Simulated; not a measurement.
# H-type TiBr2 bilayer (3R stacking) in a perpendicular field

What dipole does a perpendicular field induce in the H-type TiBr2 bilayer (3R stacking), and does the gap follow? A positive field points along +c.

Main program and level: unnamed code; plane-wave DFT, PBE-D3(BJ), built-in PAW, in the first sound run; inputs show where later runs differ.

### Step 1. The structure

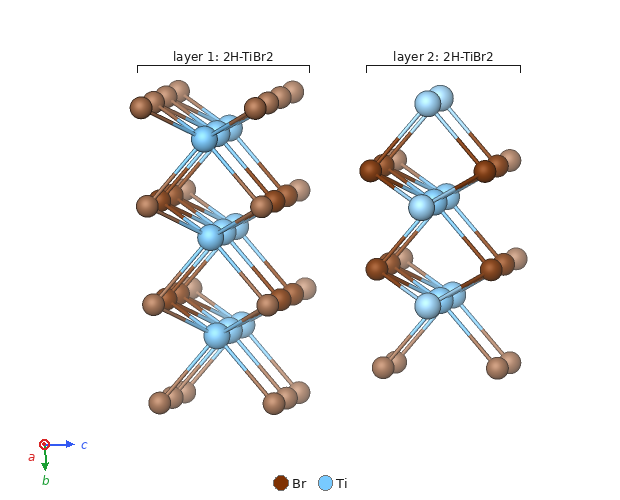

The starting structure, seen from the side, with the c axis across the page (bromine brown, titanium blue). 2×2×1 cells are drawn. Some periodic images of atoms are drawn too.

The cell holds 6 atoms: 4 Br and 2 Ti. Cell: a = 3.614 Å, b = 3.614 Å, c = 51.603 Å, α = 90.0°, β = 90.0°, γ = 120.0°. Regions: layer 1: 2H-TiBr2, 3 atoms (2 Br and 1 Ti); layer 2: 2H-TiBr2, 3 atoms (2 Br and 1 Ti). Vacuum lies along c.

### Step 2. Relaxing the slab

The starting cell is a guess, so the in-plane lattice and the atoms are relaxed first, with the slab cut off from its images along the normal.

input.yaml

```yaml
crystal:
  lattice:
    - [3.61416, 0.0, 0.0]
    - [-1.80708, 3.1299543733, 0.0]
    - [0.0, 0.0, 51.6032940707]
  atoms:
    - { symbol: Br, position: [0.3333333333, 0.6666666667, 0.4001682523] }
    - { symbol: Ti, position: [0.0, 0.0, 0.4345812399] }
    - { symbol: Br, position: [0.3333333333, 0.6666666667, 0.4689942274] }
    - { symbol: Br, position: [0.6666666667, 0.3333333333, 0.5310057726] }
    - { symbol: Ti, position: [0.3333333333, 0.6666666667, 0.5654187601] }
    - { symbol: Br, position: [0.6666666667, 0.3333333333, 0.5998317477] }
  periodic: [true, true, false]
kpoints:
  mp_grid: { grid: [12, 12, 1] }
hamiltonian:
  xc: pbe
  dispersion: d3bj
scf:
  occupations: { method: fermi_dirac, width: 0.05 }
  convergence: { dr2_threshold: 1.0e-09 }
relax:
  f_tol: 0.004
  max_steps: 90
  cell: {}
output:
  write_potential: true
  write_density: true
  volumetric_format: npy
```

Command:

```sh
$ dft run input.yaml --threads 4 --pin off --max-ram 12288MiB --backend cpu --events-out ev --progress --plain --runs-dir out
```

Numbers of over 12 decimals in the logs are rounded to 6 here.

Output:

```text
Warning: relax.cell: scf.convergence.dr2_threshold = 1e-9 eV is looser than the 1.45552021194e-10 eV advised for a relaxation that steers and ends on the stress (1e-10 eV for each atom of the cell: 6, times the square of relax.cell.stress_2d_tol = 0.05 N/m over 20.3 Å (the atoms' height at the walk's start and 5 Å past either face), 2.463e-2 GPa, over a crystal's default 0.05). What an SCF threshold leaves in a stress goes as its square root, and in the free energy as the threshold itself, and one threshold admits the most on a small cell: [figures from the program's tests cut] Set scf.convergence.dr2_threshold to 1.45552021194e-10 eV or tighter. [rest of the remark cut]
Engine: dft, x86_64-unknown-linux-gnu
Pseudopotentials: kind: paw
Pseudopotential: Br, paw, valence charge 7, recommended cutoff 420 eV (normal), Br.paw
Pseudopotential: Ti, paw, valence charge 12, recommended cutoff 420 eV (normal), Ti.paw
Functional definition: PBE
  parameter kappa = 0.804
  parameter beta = 0.066725
  exchange = pbe_x(kappa = kappa, mu = beta*pi^2/3)
  correlation = pbe_c(beta = beta)
Crystal: 6 atoms, lattice volume = 583.745 Å³
Basis set: ecut = 420 eV, 11249 PW (Γ), exchange–correlation on 50×50×720 points (8 copies of the dense FFT grid, shifted against one another)
Bands: 32, of which v1, the nominal top of the filled ones, is band 26 counted from 1 (25 counted from 0)
Symmetry: 6 space group operations
Space group: P3m1 (ITA 156), of the structure as read, at distance tolerance 8.4e-5 Å
k-points: 19 of 144 (time reversal used)
Non-local potential: Br, projectors of the file, l = 0: 2, l = 1: 2, l = 2: 2
Non-local potential: Ti, projectors of the file, l = 0: 3, l = 1: 2, l = 2: 3, l = 3: 1
PAW form: soft (Blöchl's): semilocal exchange-correlation on the pseudo side does not see the compensation charge
PAW one-centre angular grid: Br, 110 points (default); XC on 64 Gauss nodes
PAW one-centre angular grid: Ti, 590 points (default); XC on 64 Gauss nodes
Initial density: superposition of atomic densities (neutral atoms: chi_scale 0, normalization atom), corrected by the library's trained network
Initial wavefunctions: pseudopotential atomic-orbital guess
Functional: x = pbe(κ = 0.804, μ = 0.219515), c = pbe(β = 0.066725)
SCF iter   1: F=—  HF=-16140.069287 eV  |F-HF|=—  |Δ(HF+E_count)|=         —  Δρ=2.04e-3  dr2=1.71e-2  ethr=1.77e-3  ⟨swp⟩=13.5  Hψ=3829  notcnv=0
preconditioner: auto → Resta (q_TF=auto, 1.823 Å⁻¹)  ε∞=2.4  [insulator: Δε(μ)=0.588 eV  Ē_g=7.701 eV  σ=0.050 eV  W_gap=0.99  n_scr=28 (ndim 8)  ℏωp=9.2 eV  f_vac=0.727  D(μ)=0.02/eV (n_scr^D=0)  ε∞_Penn≈2.4  vacuum switching on, ρ_ref=4.3e-3 e/Å³]
SCF iter   2: F=—  HF=-16140.073542 eV  |F-HF|=—  |Δ(HF+E_count)|=   4.25e-3  Δρ=9.91e-4  dr2=3.23e-3  ethr=3.29e-5  ⟨swp⟩=3.1  Hψ=1516  notcnv=0
SCF iter   3: F=—  HF=-16140.076749 eV  |F-HF|=—  |Δ(HF+E_count)|=   3.21e-3  Δρ=6.51e-4  dr2=4.18e-3  ethr=6.21e-6  ⟨swp⟩=4.1  Hψ=1496  notcnv=0  defer=1
SCF iter   4: F=—  HF=-16140.076428 eV  |F-HF|=—  |Δ(HF+E_count)|=   3.21e-4  Δρ=2.00e-4  dr2=1.61e-4  ethr=6.21e-6  ⟨swp⟩=2.4  Hψ=1036  notcnv=0
SCF iter   5: F=—  HF=-16140.076612 eV  |F-HF|=—  |Δ(HF+E_count)|=   1.84e-4  Δρ=5.52e-5  dr2=2.24e-5  ethr=3.11e-7  ⟨swp⟩=3.5  Hψ=1238  notcnv=0  defer=1
SCF iter   6: F=—  HF=-16140.076614 eV  |F-HF|=—  |Δ(HF+E_count)|=   1.93e-6  Δρ=2.48e-5  dr2=5.15e-6  ethr=4.32e-8  ⟨swp⟩=3.1  Hψ=1231  notcnv=0
SCF iter   7: F=—  HF=-16140.076619 eV  |F-HF|=—  |Δ(HF+E_count)|=   4.96e-6  Δρ=7.82e-6  dr2=4.84e-7  ethr=9.91e-9  ⟨swp⟩=2.6  Hψ=1032  notcnv=0
SCF iter   8: F=—  HF=-16140.076655 eV  |F-HF|=—  |Δ(HF+E_count)|=   3.60e-5  Δρ=3.71e-6  dr2=1.67e-7  ethr=9.32e-10  ⟨swp⟩=3.1  Hψ=1195  notcnv=0
SCF iter   9: F=—  HF=-16140.076655 eV  |F-HF|=—  |Δ(HF+E_count)|=   5.75e-8  Δρ=1.33e-6  dr2=6.29e-9  ethr=3.21e-10  ⟨swp⟩=2.7  Hψ=1089  notcnv=0
SCF iter  10: F=-16140.076655 eV  HF=-16140.076655 eV  |F-HF|=4.90e-9  |Δ(HF+E_count)|=   7.49e-9  Δρ=3.79e-7  dr2=7.19e-10  ethr=1.92e-12  ⟨swp⟩=12.2  Hψ=5085  notcnv=0
SCF 1 converged in 10 iterations: F = -16140.076655 eV  dr2 = 7.19e-10
  greatest PAW one-centre occupation: 0.999 electrons in one spin orbital (limit 2), on the Ti atom at site 4 (counted from 0), in its partial waves of l = 0
relax step   1: F+E_penalty+E_count = -16140.07665539 eV  Δ(F+E_penalty+E_count) = +0.000e0 eV  max|allowed force component| = 1.007e0 eV/Å  Δτ_max = 0.0000 Å  P = -10.268 N/m  Ω = 583.745 Å³  fix = [c, alpha, beta]  reactions: c -0.000 N/m  (10 SCF iters, accepted)
Crystal: 6 atoms, lattice volume = 541.777 Å³
Basis set: ecut = 420 eV, 10559 PW (Γ), exchange–correlation on 50×50×720 points (8 copies of the dense FFT grid, shifted against one another)
Initial density: handed on by an earlier stage of this run
Initial wavefunctions: those handed on with the density
iter 1 solved again at ethr=2.57e-3 eV; its pass at ethr=3.10e-3 eV (dr2=1.34e0 eV) is discarded
SCF iter   1: F=—  HF=-16140.685777 eV  |F-HF|=—  |Δ(HF+E_count)|=         —  Δρ=9.19e-3  dr2=1.34e0  ethr=2.57e-3  ⟨swp⟩=1.2  Hψ=5139  notcnv=0
preconditioner: auto → Resta (q_TF=auto, 1.846 Å⁻¹)  ε∞=2.4  [insulator: Δε(μ)=0.624 eV  Ē_g=8.191 eV  σ=0.050 eV  W_gap=1.00  n_scr=30 (ndim 8)  ℏωp=9.6 eV  f_vac=0.734  D(μ)=0.00/eV (n_scr^D=0)  ε∞_Penn≈2.4  vacuum switching on, ρ_ref=4.9e-3 e/Å³]
SCF iter   2: F=—  HF=-16140.591183 eV  |F-HF|=—  |Δ(HF+E_count)|=   9.46e-2  Δρ=8.49e-3  dr2=6.39e-1  ethr=2.57e-3  ⟨swp⟩=4.2  Hψ=1323  notcnv=0
SCF iter   3: F=—  HF=-16140.460367 eV  |F-HF|=—  |Δ(HF+E_count)|=   1.31e-1  Δρ=1.94e-3  dr2=1.60e-2  ethr=1.23e-3  ⟨swp⟩=3.7  Hψ=1177  notcnv=0
SCF iter   4: F=—  HF=-16140.462307 eV  |F-HF|=—  |Δ(HF+E_count)|=   1.94e-3  Δρ=1.12e-3  dr2=1.15e-2  ethr=3.07e-5  ⟨swp⟩=3.0  Hψ=1442  notcnv=0
SCF iter   5: F=—  HF=-16140.460435 eV  |F-HF|=—  |Δ(HF+E_count)|=   1.87e-3  Δρ=1.94e-4  dr2=3.24e-4  ethr=2.21e-5  ⟨swp⟩=3.8  Hψ=1329  notcnv=0
SCF iter   6: F=—  HF=-16140.460462 eV  |F-HF|=—  |Δ(HF+E_count)|=   2.73e-5  Δρ=5.71e-5  dr2=1.23e-4  ethr=6.22e-7  ⟨swp⟩=3.2  Hψ=1241  notcnv=0
SCF iter   7: F=—  HF=-16140.460442 eV  |F-HF|=—  |Δ(HF+E_count)|=   2.00e-5  Δρ=2.74e-5  dr2=7.09e-6  ethr=2.37e-7  ⟨swp⟩=2.6  Hψ=927  notcnv=0
SCF iter   8: F=—  HF=-16140.460493 eV  |F-HF|=—  |Δ(HF+E_count)|=   5.08e-5  Δρ=1.22e-5  dr2=2.16e-6  ethr=1.36e-8  ⟨swp⟩=3.1  Hψ=1215  notcnv=0
SCF iter   9: F=—  HF=-16140.460534 eV  |F-HF|=—  |Δ(HF+E_count)|=   4.08e-5  Δρ=7.28e-6  dr2=7.44e-7  ethr=4.15e-9  ⟨swp⟩=2.4  Hψ=852  notcnv=0
[...]
SCF iter  11: F=-16140.688447 eV  HF=-16140.688447 eV  |F-HF|=6.38e-10  |Δ(HF+E_count)|=   3.36e-9  Δρ=2.64e-7  dr2=7.54e-10  ethr=1.92e-12  ⟨swp⟩=12.0  Hψ=5106  notcnv=0
SCF 3 converged in 11 iterations: F = -16140.688447 eV  dr2 = 7.54e-10
relax step   3: F+E_penalty+E_count = -16140.68844656 eV  Δ(F+E_penalty+E_count) = -2.279e-1 eV  max|allowed force component| = 1.707e-1 eV/Å  Δτ_max = 0.1916 Å  P = -0.161 N/m  Ω = 520.836 Å³  energy of the carried Pulay correction = +1.340e-3 eV  fix = [c, alpha, beta]  reactions: c -0.000 N/m  (11 SCF iters, accepted)
[...]
relax step   4: F+E_penalty+E_count = -16140.69412651 eV  Δ(F+E_penalty+E_count) = -5.680e-3 eV  max|allowed force component| = 1.921e-2 eV/Å  Δτ_max = 0.0219 Å  P = -0.005 N/m  Ω = 522.271 Å³  energy of the carried Pulay correction = +1.308e-3 eV  fix = [c, alpha, beta]  reactions: c -0.000 N/m  (10 SCF iters, accepted)
[...]
relax step   5: F+E_penalty+E_count = -16140.69419052 eV  Δ(F+E_penalty+E_count) = -6.400e-5 eV  max|allowed force component| = 2.993e-3 eV/Å  Δτ_max = 0.0119 Å  P = +0.013 N/m  Ω = 522.542 Å³  energy of the carried Pulay correction = +1.302e-3 eV  fix = [c, alpha, beta]  reactions: c +0.000 N/m  (9 SCF iters, accepted)
[...]
relax step   6: F+E_penalty+E_count = -16140.69420107 eV  Δ(F+E_penalty+E_count) = -1.055e-5 eV  max|allowed force component| = 4.455e-3 eV/Å  Δτ_max = 0.0070 Å  P = -0.009 N/m  Ω = 522.650 Å³  energy of the carried Pulay correction = +1.299e-3 eV  fix = [c, alpha, beta]  reactions: c -0.000 N/m  (9 SCF iters, accepted)
[...]
relax step   7: F+E_penalty+E_count = -16140.69420887 eV  Δ(F+E_penalty+E_count) = -7.797e-6 eV  max|allowed force component| = 2.491e-4 eV/Å  Δτ_max = 0.0018 Å  P = -0.003 N/m  Ω = 522.578 Å³  energy of the carried Pulay correction = +1.301e-3 eV  fix = [c, alpha, beta]  reactions: c -0.000 N/m  (6 SCF iters, accepted)
Basis set: ecut = 420 eV, 10181 PW (Γ), exchange–correlation on 48×48×720 points (8 copies of the dense FFT grid, shifted against one another)
Initial wavefunctions: pseudopotential atomic-orbital guess (no wavefunctions were taken with the density)
iter 1 solved again at ethr=1.33e-7 eV; its pass at ethr=3.10e-3 eV (dr2=6.94e-5 eV) is discarded
SCF iter   1: F=—  HF=-16140.692439 eV  |F-HF|=—  |Δ(HF+E_count)|=         —  Δρ=4.84e-5  dr2=1.55e-6  ethr=1.33e-7  ⟨swp⟩=7.6  Hψ=7721  notcnv=0
preconditioner: auto → Resta (q_TF=auto, 1.857 Å⁻¹)  ε∞=2.3  [insulator: Δε(μ)=0.716 eV  Ē_g=8.410 eV  σ=0.050 eV  W_gap=1.00  n_scr=30 (ndim 8)  ℏωp=9.7 eV  f_vac=0.732  D(μ)=0.00/eV (n_scr^D=0)  ε∞_Penn≈2.3  vacuum switching on, ρ_ref=5.1e-3 e/Å³]
SCF iter   2: F=—  HF=-16140.692336 eV  |F-HF|=—  |Δ(HF+E_count)|=   1.03e-4  Δρ=2.46e-5  dr2=4.84e-7  ethr=2.99e-9  ⟨swp⟩=3.4  Hψ=1425  notcnv=0
SCF iter   3: F=—  HF=-16140.692338 eV  |F-HF|=—  |Δ(HF+E_count)|=   1.51e-6  Δρ=9.78e-6  dr2=7.90e-7  ethr=9.32e-10  ⟨swp⟩=3.5  Hψ=1307  notcnv=0
SCF iter   4: F=—  HF=-16140.692337 eV  |F-HF|=—  |Δ(HF+E_count)|=   1.12e-7  Δρ=1.96e-6  dr2=5.99e-9  ethr=9.32e-10  ⟨swp⟩=2.8  Hψ=1099  notcnv=0
SCF iter   5: F=-16140.692337 eV  HF=-16140.692337 eV  |F-HF|=2.71e-10  |Δ(HF+E_count)|=   1.15e-8  Δρ=6.01e-7  dr2=5.45e-10  ethr=1.92e-12  ⟨swp⟩=13.6  Hψ=5571  notcnv=0
SCF 8 converged in 5 iterations: F = -16140.692337 eV  dr2 = 5.45e-10
relax step   8: F+E_penalty+E_count = -16140.69233740 eV  Δ(F+E_penalty+E_count) = +1.871e-3 eV  max|allowed force component| = 2.403e-4 eV/Å  Δτ_max = 0.0000 Å  P = +0.008 N/m  Ω = 522.578 Å³  fix = [c, alpha, beta]  reactions: c +0.000 N/m  stress off target by 7.97e-3 N/m on what of the cell is left free  SCF on the basis re-selected at this cell (its energy is not comparable with the rows above)  (5 SCF iters)
basis re-selected at this cell: Δ(F+E_penalty+E_count) = +1.871e-3 eV, ΔP = +0.011 N/m vs the last step (what re-selecting the basis moved, of the pressure what is left beyond the Pulay correction that the steps carried, after the strain that the cell walked since its last selection, with what the two solves' SCF thresholds leave and, on support functions, any second-order correction that the steps lacked; it is no measure of the basis error at this ecutwfc). The dense FFT grid was sized anew with the basis: this SCF ran on 24×24×360 points, the steps before it on 25×25×360, so part of this shift can come from that change (see relax.cell in the input reference). [rest of the remark cut]
WARN: The output density's exchange-correlation potential varies sharply where the density is thin. Do not read a vacuum level from v_tot or v_xc, or from such a field of the output density. On a cell that repeats whose density bears no net charge and no dipole along the vacuum's axis use v_es (v_loc + v_h of the components); under efield.dipole_correction with no amplitude use v_es + v_field, which holds any externa [...]
SCF converged after 5 iterations
Free energy (F): -16140.692337 eV
Harris-Foulkes:  -16140.692337 eV  (|F-HF|=2.71e-10)
Internal energy: -16140.692246 eV  (E = F + TS)
E sigma→0 (E₀):  -16140.692292 eV
Entropy (-TS):   -0.000091 eV (-0.015 meV/atom)
Fermi energy:    -3.514232 eV
--- Per-component energies (eV) ---
  E_band       = -1090.709079
  E_kinetic    = 1082.812577
  E_local      = -215958.937246  (includes V_loc(G=0)·N_el)
  E_nonlocal   = 300.718234
  E_hartree    = 107267.472689
  E_xc         = -1254.503465
  E_vxc        = -660.659780  (∫ρ·V_xc dr)
  E_paw        = -11083.155839  (= ΣΔE_a)
  E_vpaw       = -389.589108  (= ΣTr[D̂ρ^β])
  E_aug_tail   = 0.000211  (compensation charges beyond the density's cutoff)
  E_ewald      = 103506.830411
  E_disp       = -1.929817  (pairwise vdW)
  E_smearing   = -0.000091  (= −TS)
  E_closure    = 0.000000  (closes the sum)
  Σ components = -16140.692337   (vs F -16140.692337, Δ=0.00e0)
--- Forces (eV/Å), atoms counted from 1 ---
  atom   1  Br    -0.00000000     0.00000000     0.00012011
  atom   2  Ti     0.00000000    -0.00000000     0.00007086
  atom   3  Br     0.00000000    -0.00000000     0.00020972
  atom   4  Br    -0.00000000     0.00000000    -0.00024028
  atom   5  Ti     0.00000000    -0.00000000    -0.00004559
  atom   6  Br    -0.00000000     0.00000000    -0.00011465
  max |Σ_I F_I| component: 1.76e-7 eV/Å
--- 2D stress c σ (N/m, compression-positive) ---
        0.007972      -0.000000       0.000000
       -0.000000       0.007972       0.000000
        0.000000       0.000000       0.000000
  P = ½ c Tr σ = 0.0080 N/m
--- Band table (eV; the first three rows and the last of 19) ---
  k-point 0: bands = [... 22 lower, -6.7681, -6.7681, -4.2193, -4.0074, -2.8484, -2.8484, -2.8057, -2.8057, ... 2 higher]
  k-point 1: bands = [... 22 lower, -6.9227, -6.8746, -4.2167, -4.0521, -2.9258, -2.8684, -2.8509, -2.8051, ... 2 higher]
  k-point 2: bands = [... 22 lower, -7.1830, -7.1395, -4.2707, -4.2065, -3.0525, -2.8948, -2.8278, -2.7793, ... 2 higher]
  k-point 18: bands = [... 22 lower, -7.9411, -7.9003, -3.8591, -3.8268, -2.8017, -2.7716, -2.3443, -2.3373, ... 2 higher]
  the weakly bound empty levels are not read free of the cell's end (no_gap_told)
--- Relaxed structure (7 steps of the walk, 7 accepted, 1 SCFs on fresh bases) ---
  F+E_penalty+E_count = -16140.69233740 eV   max|allowed force component| = 2.403e-4 eV/Å   (the final SCF, on the basis selected at the relaxed cell)
  cell:  # Å, volume = 522.5783 Å³
    - [3.419571, 0, 0]
    - [-1.709786, 2.961436, 0]
    - [0, 0, 51.6032940707]
  atoms:
    - { symbol: Br, position: [0.333333, 0.666667, 0.403222] }
    - { symbol: Ti, position: [-1.6961370452991002e-17, -2.46716227690889e-17, 0.436041] }
    - { symbol: Br, position: [0.333333, 0.666667, 0.468752] }
    - { symbol: Br, position: [0.666667, 0.333333, 0.531246] }
    - { symbol: Ti, position: [0.333333, 0.666667, 0.563959] }
    - { symbol: Br, position: [0.666667, 0.333333, 0.596779] }
```

The job ended after 92 s (4 threads of Intel Xeon Platinum 8259CL at 2.50GHz (Skylake/Cascade Lake), shared host; peak memory 1 GiB).

Step by step:

| step | energy less that of the first step (eV) | largest force component (eV/Å) | volume (Å³) |
| --- | --- | --- | --- |
| 1 | 0.0000 | 1.0067 | 583.74 |
| 2 | -0.3839 | 1.1097 | 541.78 |
| 3 | -0.6118 | 0.1707 | 520.84 |
| 4 | -0.6175 | 0.0192 | 522.27 |
| 5 | -0.6175 | 0.0030 | 522.54 |
| 6 | -0.6175 | 0.0045 | 522.65 |
| 7 | -0.6176 | 0.0002 | 522.58 |
| 8* | -0.6157 | 0.0002 | 522.58 |

Relaxation steps marked * repeat the geometry before them on a plane-wave basis chosen anew for their cell, so energy and pressure can jump there.

Forces are held to the 6 operations that the run works with; a distortion that breaks them can't arise in this run.

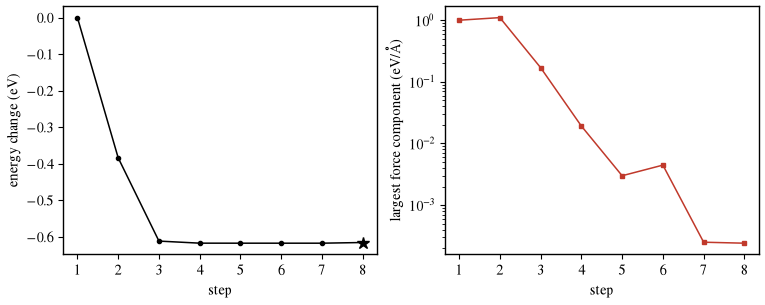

Energy and largest force along the relaxation. Stars mark steps on a basis chosen anew.

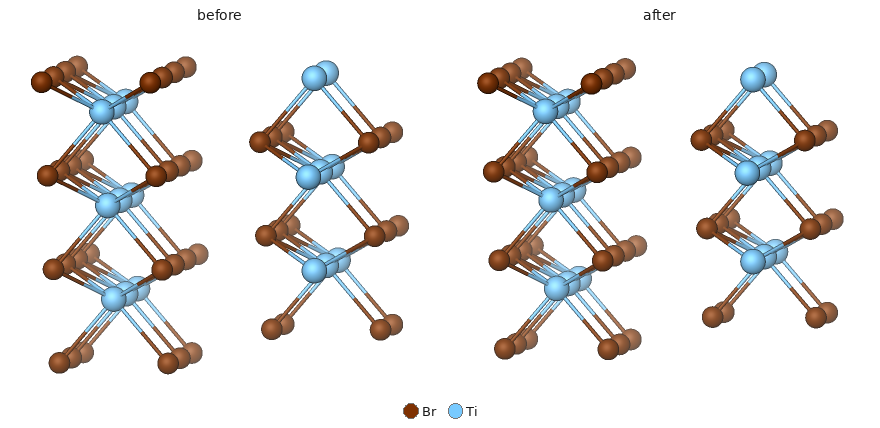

Before and after, at one scale.

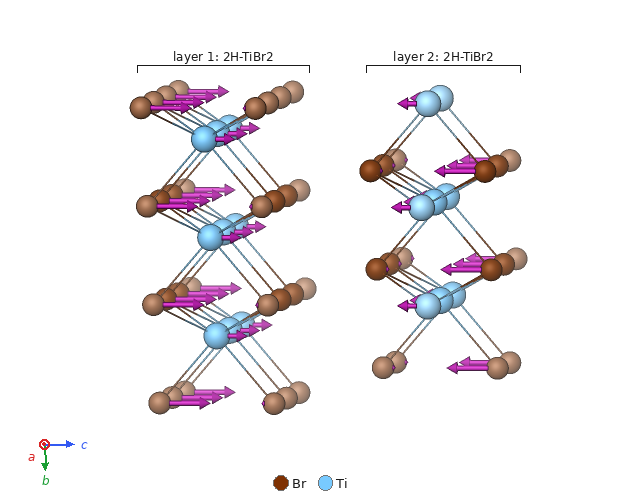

Displacements in the relaxation, exaggerated, measured against the changing cell; the longest in the cell stands for 0.16 Å. 2×2×1 cells are drawn. Some periodic images of atoms are drawn too.

| cell as run | before | after | change |
| --- | --- | --- | --- |
| a (Å) | 3.614 | 3.420 | -5.4 % |
| b (Å) | 3.614 | 3.420 | -5.4 % |

The atoms that moved most (Å, along periodic axes as changes of fractional coordinates times the final cell, across vacuum about the mean position):

| atom | dx | dy | dz | length |
| --- | --- | --- | --- | --- |
| Br1 | 0.000 | 0.000 | 0.158 | 0.158 |
| Br6 | 0.000 | 0.000 | -0.158 | 0.158 |
| Ti5 | 0.000 | 0.000 | -0.075 | 0.075 |
| Ti2 | 0.000 | 0.000 | 0.075 | 0.075 |
| Br3 | 0.000 | 0.000 | -0.012 | 0.012 |
| Br4 | 0.000 | 0.000 | 0.012 | 0.012 |

Final coordinates:

```xyz
6
Lattice="3.4196 0.0000 0.0000 -1.7098 2.9614 0.0000 0.0000 0.0000 51.6033" Properties=species:S:1:pos:R:3
Br    0.0000    1.9743   20.8076
Ti    0.0000    0.0000   22.5011
Br    0.0000    1.9743   24.1892
Br    1.7098    0.9871   27.4141
Ti    0.0000    1.9743   29.1022
Br    1.7098    0.9871   30.7958
```

The lattice constant a goes from 3.614 to 3.420 Å.

(Continued in part 2 of 4.)

[Logs are printed without paths, hosts, clocks, repeated set-up lines and the standing remarks that a program may print on its own settings, such as how far it seeks lower states.]

[Hosts, paths, dates, database ids (printed as entryN), source tags and the programs' standing remarks are cut or masked in the printed files.]

[Maps of the electrostatic potential energy from the program leave out the sawtooth potential of an applied field or a dipole correction, so their vacuum need not be flat; planar profiles and work functions include it.]
